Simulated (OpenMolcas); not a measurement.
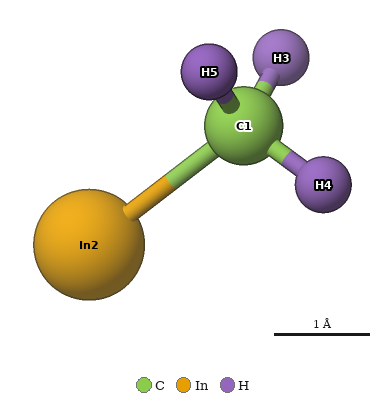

The structure (ball-and-stick view, seen at a tilt; atoms are numbered from 1 in the order of the input). Sticks mark near contacts. Bond lengths as drawn: C–H 1.10 Å and C–In 2.24 Å.

# Run report: CH₃In, excited-state calculation (part 1 of 3)

The run: excited-state calculation of CH₃In, SMILES C[In]. Method and program: MC-PDFT (ftPBE)/ANO-R1, sfX2C (OpenMolcas 26.06).

The geometry comes from this level: PBE0-D4/def2-TZVP.

The input:
```
&GATEWAY
COORD
5
angstrom
C       -0.182770       0.073150      -0.070580
In       1.772750      -0.709460       0.684610
H       -0.972960      -0.040920       0.680150
H       -0.502560      -0.460530      -0.972760
H       -0.114460       1.137770      -0.321410
BASIS
ANO-R1
GROUP
NoSym
RICD
&SEWARD
&RASSCF
FILEORB
$CurrDir/step2.RasOrb
SPIN
1
NACTEL
8 0 0
INACTIVE
25
RAS2
8
CIROOT
3 3 1
ORBLISTING
Few
ORBAPPEAR
Compact
CMSI
&MCPDFT
KSDFT
FT:PBE
MSPDFT
```

Hardware: 1 thread of Arm Neoverse N1, 98 GiB of memory available, shared host.

Launch command:
```bash
export MOLCAS_MEM=1860
pymolcas step6.input > step6.log
```

The program's output:
```
--- Start Module: gateway ---

                                              &GATEWAY

                       available to each process: 1.9 GB of memory, 1 thread

++    Symmetry information:
      ---------------------

                    Character Table for C1

                             E
                    a        1  x, y, xy, Rz, z, xz, Ry, yz, Rx, I
--

++    Basis set information:
      ----------------------

      Basis set label: C.ANO-R...3S2P1D.

      Electronic valence basis set:
      ------------------
      Associated Effective Charge   6.000000 au
      Associated Actual Charge      6.000000 au
      Nuclear Model: Finite nucleus - Gaussian distribution
        Gaussian exponent, Xi/bohr**(-2):  6.80775E+08

      Shell  nPrim  nBasis  Cartesian Spherical Contaminant
         s      12       3        X
         p       7       2        X
         d       3       1                 X

      Basis set label: IN.ANO-R...6S5P3D1F.

      Electronic valence basis set:
      ------------------
      Associated Effective Charge  49.000000 au
      Associated Actual Charge     49.000000 au
      Nuclear Model: Finite nucleus - Gaussian distribution
        Gaussian exponent, Xi/bohr**(-2):  1.95486E+08

      Shell  nPrim  nBasis  Cartesian Spherical Contaminant
         s      23       6        X
         p      18       5        X
         d      12       3                 X
         f       6       1                 X

      Basis set label: H.ANO-R...2S1P.

      Electronic valence basis set:
      ------------------
      Associated Effective Charge   1.000000 au
      Associated Actual Charge      1.000000 au
      Nuclear Model: Finite nucleus - Gaussian distribution
        Gaussian exponent, Xi/bohr**(-2):  2.12482E+09

      Shell  nPrim  nBasis  Cartesian Spherical Contaminant
         s       7       2        X
         p       4       1        X
--

++    Molecular structure info:
      -------------------------

                    ************************************************
                    **** Cartesian Coordinates / bohr, angstrom ****
                    ************************************************

     Center  Label                x              y              z                     x              y              z
        1      C1              -0.345385       0.138233      -0.133377             -0.182770       0.073150      -0.070580
        2      IN2              3.350012      -1.340685       1.293725              1.772750      -0.709460       0.684610
        3      H3              -1.838628      -0.077328       1.285297             -0.972960      -0.040920       0.680150
        4      H4              -0.949701      -0.870276      -1.838250             -0.502560      -0.460530      -0.972760
        5      H5              -0.216298       2.150074      -0.607377             -0.114460       1.137770      -0.321410

                    ***************************************
                    *    InterNuclear Distances / bohr    *
                    ***************************************

               1 C1            2 IN2           3 H3            4 H4            5 H5
    1 C1       0.000000
    2 IN2      4.228449        0.000000
    3 H3       2.070960        5.340237        0.000000
    4 H4       2.070961        5.340233        3.342978        0.000000
    5 H5       2.070952        5.340239        3.342976        3.342968        0.000000

                    *******************************************
                    *    InterNuclear Distances / angstrom    *
                    *******************************************

               1 C1            2 IN2           3 H3            4 H4            5 H5
    1 C1       0.000000
    2 IN2      2.237599        0.000000
    3 H3       1.095905        2.825932        0.000000
    4 H4       1.095905        2.825929        1.769028        0.000000
    5 H5       1.095900        2.825933        1.769027        1.769023        0.000000

                    **************************************
                    *    Valence Bond Angles / degree    *
                    **************************************
                          Atom centers                 Phi
                      3 H3       1 C1       4 H4       107.63
                      3 H3       1 C1       5 H5       107.63
                      4 H4       1 C1       5 H5       107.63
--

            Nuclear Potential Energy            106.64494663 au

--- Stop Module: gateway /rc=_RC_ALL_IS_WELL_ ---
--- Module gateway spent 10 seconds ---

--- Start Module: seward ---

                                              &SEWARD

                       available to each process: 1.9 GB of memory, 1 thread

               SEWARD will generate:
                  Multipole Moment integrals up to order  2
                  Kinetic Energy integrals
                  Nuclear Attraction integrals (finite nuclei - Gaussian type)
                  One-Electron Hamiltonian integrals
                  Velocity integrals
                  Relativistic X2C integrals
                  Orbital angular momentum around (  2.9074  -1.1636   1.1228 )
                  Velocity quadrupole around (  2.9074  -1.1636   1.1228 )
                  Atomic mean-field integrals
                  RI decomposed two-electron repulsion integrals stored Cholesky style
                   - acCD auxiliary basis
                   - CD Threshold:   1.00E-04

                   Integrals are discarded if absolute value <: 1.00E-14
                   Integral cutoff threshold is set to       <: 1.00E-16

            Nuclear Potential Energy            106.64494663 au

      Basis set specifications :
      Symmetry species         a
      Basis functions           72

--- Stop Module: seward /rc=_RC_ALL_IS_WELL_ ---
--- Module seward spent 5 seconds ---

--- Start Module: rasscf ---

                                              &RASSCF

                       available to each process: 1.9 GB of memory, 1 thread

      Header of the ONEINT file:
      --------------------------

      OrdInt status: non-squared

      Cartesian coordinates in angstrom:
      -----------------------------------------------------
      No.  Label        X            Y            Z
      -----------------------------------------------------
       1   C1        -0.18277000   0.07315000  -0.07058000
       2   IN2        1.77275000  -0.70946000   0.68461000
       3   H3        -0.97296000  -0.04092000   0.68015000
       4   H4        -0.50256000  -0.46053000  -0.97276000
       5   H5        -0.11446000   1.13777000  -0.32141000
      -----------------------------------------------------
      Nuclear repulsion energy =  106.64494663

++    Wave function specifications:
      -----------------------------

      Number of closed shell electrons          50
      Number of electrons in active shells       8
      Max number of holes in RAS1 space          0
      Max nr of electrons in RAS3 space          0
      Number of inactive orbitals               25
      Number of active orbitals                  8
      Number of secondary orbitals              39
      Spin quantum number                      0.0
      State symmetry                             1
--

++    Orbital specifications:
      -----------------------

      Symmetry species                           1
                                                 a
      Frozen orbitals                            0
      Inactive orbitals                         25
      Active orbitals                            8
      RAS1 orbitals                              0
      RAS2 orbitals                              8
      RAS3 orbitals                              0
      Secondary orbitals                        39
      Deleted orbitals                           0
      Number of basis functions                 72
--

++    CI expansion specifications:
      ----------------------------

      Number of CSFs                          1764
      Number of spin combinations             2485
      Number of determinants                  4900
      Number of root(s) required                 3
      Root chosen for geometry opt.              3
      CI roots used                              1     2     3
      weights                                0.333 0.333 0.333
      highest root included in the CI            3
      max. size of the explicit Hamiltonian    200
--

++    Optimization specifications:
      ----------------------------

      RASSCF algorithm: LK RI/DF
      Maximum number of macro iterations       200
      Maximum number of SX iterations          100
      Threshold for RASSCF energy            1.000E-08
      Threshold for max MO rotation          1.000E-01
      Threshold for max BLB element          1.000E-04
      Level shift parameter                  5.000E-01
      Make Quasi-Newton update
--

      The MO-coefficients are taken from the file:
      step2.RasOrb
      Title: RASSCF average (pseudo-natural) orbitals

      Total molecular charge    0.00

      ************************************************************************************************************************
      *                                            Wave function control section                                             *
      ************************************************************************************************************************

                                         RASSCF iterations: Energy and convergence statistics
                                         ----------------------------------------------------

          iter iter root      energy       change     param      element    value   shift minimum  type update hh:mm:ss
 Nr of preliminary CI iterations:   4
      Total energies have been shifted. Add                -5000.00 au
        1   1    5    0  -917.92772337    0.00E+00  -2.33E-04   15  32 1  7.75E-05   0.34   0.00    SX    NO    0:00:00
        2   1    4    0  -917.92772339   -1.45E-08* -8.67E-05   26  37 1  1.37E-05   0.34   0.00    SX    NO    0:00:00
        3   1    4    0  -917.92772338    1.45E-09  -5.38E-05   26  37 1  4.90E-06   0.34   0.00    SX    NO    0:00:00
        4   5    5    0  -917.92772406   -6.77E-07* -1.92E-04   15  32 1 -6.94E-05   0.34   0.00    SX    NO    0:00:00
        5   1    4    0  -917.92772407   -9.61E-09   1.03E-04   22  65 1  1.80E-05   0.34   1.16    QN   YES    0:00:00
      Convergence after  5 iterations
        6   3    4    0  -917.92772407   -3.71E-10   1.03E-04   22  65 1 -1.28E-05   0.34   1.16    QN   YES    0:00:00

    CMS INTERMEDIATE-STATE OPTIMIZATION
     START MATRIX          XMS INTERMEDIATE STATES
     OPT ALGO                               NEWTON
     Q_a-a THRESHOLD                      1.00E-08
     GRAD  THRESHOLD                      1.00E-10
     MAX CYCLES                                100
     MIN CYCLES                                  5
 =======================================================================
      Cycle       Q_a-a        Difference  # Pos.     Largest    Step
                                           Hessian    Gradient   Scaled
 -----------------------------------------------------------------------
         0     32.31194047     0.00E+000      0     0.0000E+000   1.0
         1     32.31196610     2.56E-005      3     6.5638E-004   1.0
         2     32.31206907     1.03E-004      2     1.3080E-003   1.0
         3     32.31248820     4.19E-004      2     2.5772E-003   1.0
         4     32.31422861     1.74E-003      2     4.8179E-003   1.0
         5     32.31453011     3.01E-004      1     5.6467E-003   1.0
         6     32.31504477     5.15E-004      2     4.8515E-003   1.0
         7     32.31523477     1.90E-004      1     1.9274E-003   1.0
         8     32.31566100     4.26E-004      1     1.7227E-003   1.0
         9     32.31597114     3.10E-004      1     2.2621E-003   1E-1
        10     32.31612210     1.51E-004      1     1.6117E-003   1E-1
        11     32.31622413     1.02E-004      0     1.3674E-003   1.0
        12     32.31623774     1.36E-005      0     3.2007E-004   1.0
        13     32.31623776     2.33E-008      0     7.5165E-006   1.0
        14     32.31623776     3.55E-014      0     1.0807E-008   1.0
        15     32.31623776     0.00E+000      0     6.4372E-015   1.0
    CONVERGENCE REACHED
 =======================================================================

 =======================================================================

           Do_Rotate.txt is found in scratch directory.
           Following properties are for CMS intermediate states.

 =======================================================================

      ************************************************************************************************************************
                                                      Wave function printout:
                       occupation of active orbitals, and spin coupling of open shells (u,d: Spin up or down)
      ************************************************************************************************************************

      Note: transformation to natural orbitals
      has been made, which may change the order of the CSFs.

      printout of CI-coefficients larger than  0.05 for root  1
      energy=   -5917.928709
      conf/sym  11111111     Coeff  Weight
             1  22220000   0.56436 0.31850
             2  222ud000  -0.38520 0.14838
             3  222u0d00  -0.68552 0.46994
             5  222u000d  -0.06374 0.00406
            27  22200002  -0.05856 0.00343
            34  22udu00d  -0.05946 0.00354
            35  22ud0u0d  -0.10587 0.01121
           122  22uu0d0d   0.05537 0.00307
           214  220u2d00  -0.05800 0.00336
           281  202u0d20   0.06016 0.00362

      printout of CI-coefficients larger than  0.05 for root  2
      energy=   -5917.925754
      conf/sym  11111111     Coeff  Weight
             1  22220000  -0.54274 0.29457
             2  222ud000  -0.80168 0.64269
             5  222u000d   0.06156 0.00379
            24  2220u00d  -0.05334 0.00284
            27  22200002   0.05748 0.00330
            34  22udu00d  -0.12409 0.01540
           121  22uud00d   0.06595 0.00435
           215  220ud200   0.06824 0.00466
           280  202ud020   0.07037 0.00495

      printout of CI-coefficients larger than  0.05 for root  3
      energy=   -5917.928709
      conf/sym  11111111     Coeff  Weight
             1  22220000  -0.56436 0.31850
             2  222ud000   0.38543 0.14855
             3  222u0d00  -0.68539 0.46977
             5  222u000d   0.06374 0.00406
            27  22200002   0.05856 0.00343
            34  22udu00d   0.05949 0.00354
            35  22ud0u0d  -0.10585 0.01120
           122  22uu0d0d   0.05536 0.00306
           214  220u2d00  -0.05799 0.00336
           281  202u0d20   0.06015 0.00362

      Natural orbitals and occupation numbers for root  1
      sym 1:   1.998505   1.979161   1.949475   1.680422   0.024923   0.311024   0.020501   0.035989

      Natural orbitals and occupation numbers for root  2
      sym 1:   1.998741   1.979635   1.949198   1.659100   0.332867   0.024241   0.019681   0.036536

      Natural orbitals and occupation numbers for root  3
      sym 1:   1.998505   1.979161   1.949475   1.680426   0.024923   0.311020   0.020501   0.035989

      ************************************************************************************************************************
      *                                                    Final results                                                     *
      ************************************************************************************************************************
```

Time and hardware: the OpenMolcas run behind this (5 atoms in its input) needed 25 s of wall time on one thread of Arm Neoverse N1. The machine was shared, so the time is rough.
